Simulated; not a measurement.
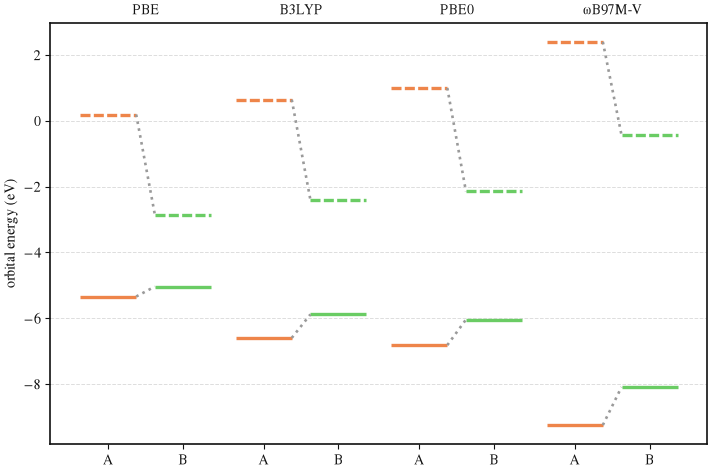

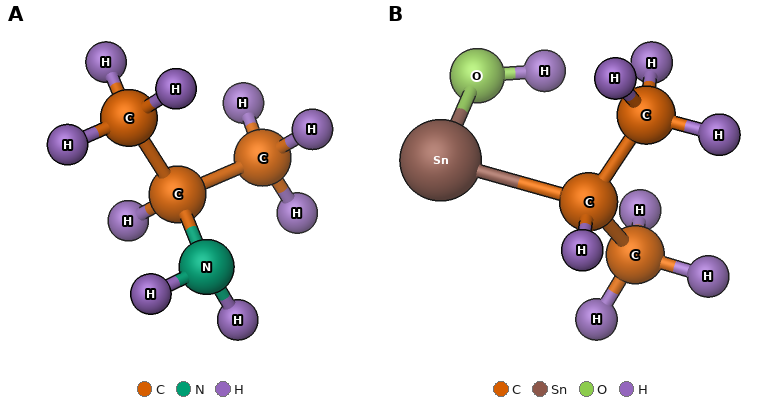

One change: A, C₃H₉N (SMILES CC(C)N), becomes B, C₃H₈OSn (SMILES C[CH](C)[Sn][OH]). NH₂ on C is replaced by SnHO (bound through Sn). HOMO (solid) and LUMO (dashed) computed in def2-TZVPP at PBE0-D4/def2-TZVP geometries, both minima by their frequencies, gas phase. Empty levels above zero depend strongly on the basis.

What does the change do to HOMO and LUMO?

PBE: the HOMO rises by 0.30 eV, the LUMO falls by 3.04 eV, and the separation goes from 5.53 to 2.18 eV. B3LYP: the HOMO rises by 0.71 eV, the LUMO falls by 3.05 eV, and the separation goes from 7.24 to 3.48 eV. PBE0: the HOMO rises by 0.78 eV, the LUMO falls by 3.15 eV, and the separation goes from 7.82 to 3.89 eV. ωB97M-V: the HOMO rises by 1.15 eV, the LUMO falls by 2.83 eV, and the separation goes from 11.65 to 7.66 eV.

Do the functionals agree on the effect?

They agree on the direction for both levels; the HOMO shift lies between 0.30 and 1.15 eV and the LUMO shift between −3.15 and −2.83 eV, while the separations themselves differ by up to 6.1 eV between functionals.

Known limits of this run: core potentials past krypton; spin-orbit coupling is left out, and with Sn it can shift these values; one conformer of each flexible molecule.
